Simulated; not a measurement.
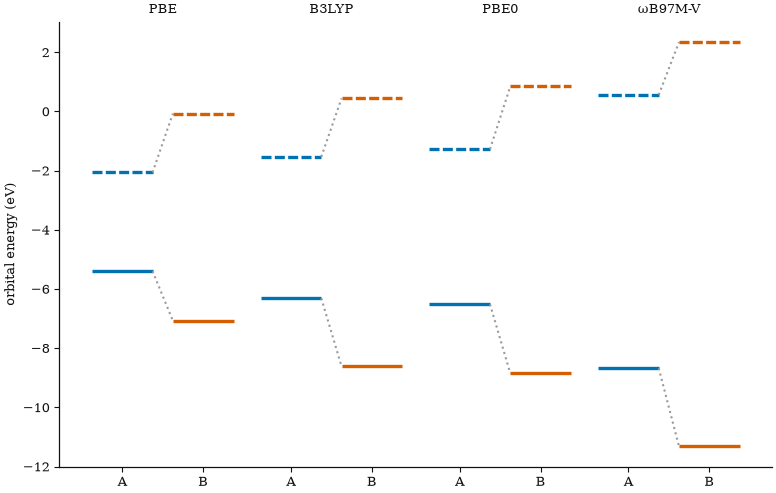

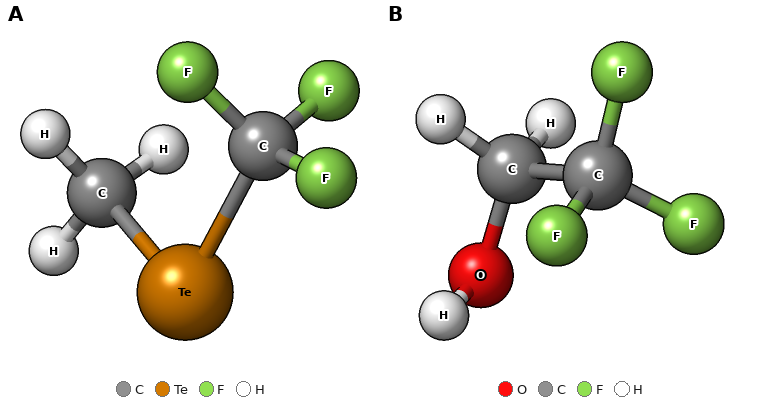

One change: A, C₂H₃F₃Te (SMILES C[Te]C(F)(F)F), becomes B, C₂H₃F₃O (SMILES OCC(F)(F)F). CH₃Te (bound through Te) on C is replaced by CH₃O (bound through C). HOMO (solid) and LUMO (dashed) computed in def2-TZVPP at PBE0-D4/def2-TZVP geometries, both minima by their frequencies, gas phase. Empty levels above zero depend strongly on the basis.

Question: What does the change do to HOMO and LUMO?

Answer: PBE: the HOMO falls by 1.67 eV, the LUMO rises by 1.99 eV, and the separation goes from 3.34 to 7.00 eV. B3LYP: the HOMO falls by 2.30 eV, the LUMO rises by 1.98 eV, and the separation goes from 4.78 to 9.06 eV. PBE0: the HOMO falls by 2.33 eV, the LUMO rises by 2.12 eV, and the separation goes from 5.24 to 9.70 eV. ωB97M-V: the HOMO falls by 2.64 eV, the LUMO rises by 1.78 eV, and the separation goes from 9.24 to 13.66 eV.

Question: Do the functionals agree on the effect?

Answer: They agree on the direction for both levels; the HOMO shift lies between −2.64 and −1.67 eV and the LUMO shift between 1.78 and 2.12 eV, while the separations themselves differ by up to 6.7 eV between functionals.

Note: core potentials past krypton; spin-orbit coupling is left out, and with Te it can shift these values.
